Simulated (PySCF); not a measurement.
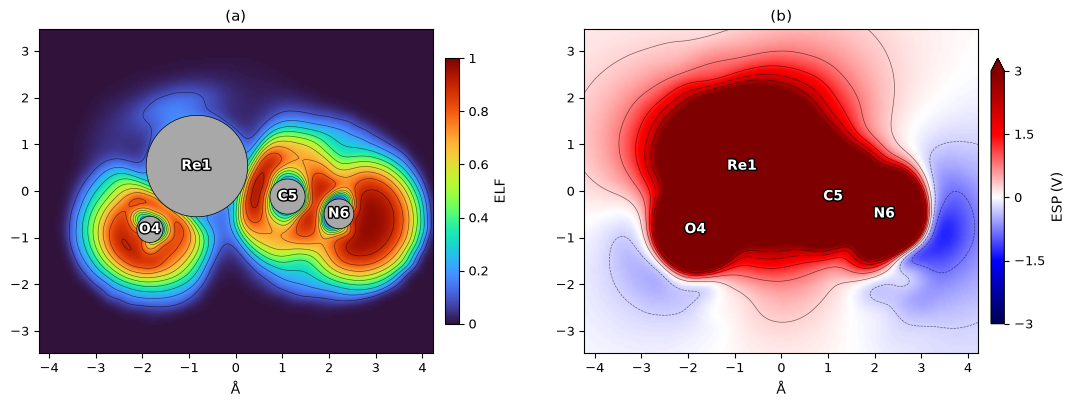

Figure 1: CNO$_{3}$Re. (a) electron localisation function; (b) molecular electrostatic potential on the plane of atoms O4, Re1 and C5. Grey discs cover the atomic cores in the ELF map.

Core potentials replace the inner electrons of Re.

These are results of RKS PBE0, Re def2-SVP with ECP60, O def2-SVP, C def2-SVP, N def2-SVP; non-relativistic Hamiltonian with scalar-relativistic core potentials where named; density fitting (PySCF), not measurements.

Input file:

```
mol = gto.M(atom='''
Re     0.09788    -0.09788     0.09788
O      1.05517     0.91456     1.05517
O     -0.91456    -1.05517     1.05517
O      1.05517    -1.05517    -0.91456
C     -1.08538     1.08538    -1.08538
N     -1.75641     1.75641    -1.75641''',
    basis={'Re': 'def2-SVP', 'O': 'def2-SVP', 'C': 'def2-SVP', 'N': 'def2-SVP'},
    ecp={'Re': 'def2-SVP'},
    charge=0, spin=0)
mf = dft.RKS(mol, xc='PBE0')
mf.grids.atom_grid = (75, 302)  # f atoms: at least (60, 302), unpruned
mf = mf.density_fit()  # Re def2-universal-JKFIT, O def2-universal-JKFIT, C def2-universal-JKFIT, N def2-universal-JKFIT
mf.conv_tol = 1e-09; mf.max_cycle = 55
mf.kernel(dm0)
```

Launched as:

```sh
OMP_NUM_THREADS=2 python run.py
```

Question: Interpret the plot.

Answer: The section cuts through Re, O, C and N sites. C–N (1.16 Å): the ELF peaks at about 0.85 between the atoms: a short, multiple covalent bond. Re–O (1.69 Å): the ELF peaks at about 0.75 in the valence shell of O, 0.5 Å from its nucleus, and drops to about 0.35 between the two atoms. C–Re (2.05 Å): the ELF peaks at about 0.90 in the valence shell of C, 0.7 Å from its nucleus, and is about 0.45 at the midpoint. The ELF also peaks beside N6, away from the bonds: lone-pair regions. Outside the dense part of the molecule the potential is most negative (−1.3 V) near N6.

Time and hardware: the PySCF run behind this (6 atoms in its input) needed 72 s of wall time on 2 threads of AMD EPYC (Zen 3). The host was shared, so the time is rough.
